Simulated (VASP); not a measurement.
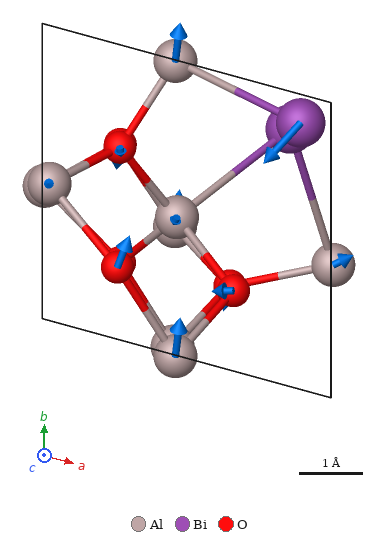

This is a relaxation of a crystal of Al3BiO3 (a generated structure, set up in P1). The starting structure is drawn; blue arrows show the displacements (the part carried along by the change of the cell is left out), 5 times their true length.

A ball-and-stick model of the cell of the calculation, seen along the c axis.

The run lets cell and atoms move.

These are results of Kohn-Sham DFT of a periodic cell, PBE, VASP PAW PBE potentials, recommended in VASP 6.6.1, not measurements.

Input
```
ALGO = Fast ; EDIFF = 1E-5
EDIFFG = -0.03 ; ENCUT = 520
GGA = PE ; IBRION = 2
ISIF = 3 ; ISMEAR = 0
ISYM = 0 ; KPAR = 2
LASPH = T ; LCHARG = F
LREAL = Auto ; LWAVE = F
NELM = 80 ; NSW = 110
PREC = Normal ; SIGMA = 0.05
```

Launched with:
```bash
cat potpaw_PBE.64/Al/POTCAR potpaw_PBE.64/Bi_d/POTCAR potpaw_PBE.64/O/POTCAR > POTCAR
mpirun -np 2 vasp_std > vasp.out
```

Describe the change and its energy.

Answer. Over 18 geometry steps the energy falls by 76.9 meV per atom. Largest force component: 3.5 eV/Å at the start, 0.02 eV/Å at the end. Pressure: 2.72 GPa at the start and 0.01 GPa at the end. The atom that moves furthest relative to the cell is a Bi atom (0.18 Å along [−2 −3 0]). By element the largest moves are Bi 0.18 Å, Al 0.15 Å, O 0.12 Å. The volume changes by +1.0 %, with a 4.868 → 4.829 Å (−0.8 %), b 4.853 → 4.831 Å (−0.5 %), c 9.514 → 9.654 Å (+1.5 %), α 102.3° → 100.9°, β 99.2° → 100.9°, γ 102.8° → 100.9°. Among the contacts that change: Al–Bi 3.195 → 3.500 Å, Al–Bi 3.286 → 3.502 Å, Al–Bi 3.026 → 2.812 Å, Al–O 1.675 → 1.860 Å. Bond angles that change, for instance: Al–O–Al 116.7° → 125.2°, O–Al–O 128.1° → 119.7°, Al–O–Al 121.7° → 113.9°. Within 0.06 Å the space group is P1 at the start and R3m at the end; at a tighter tolerance it can be lower.

Cost: the PBE cell relaxation behind this (14 atoms in its input) needed 25 min (wall time) on 2 MPI ranks of AMD EPYC 7R43 (Zen 3). The host was shared with other jobs.
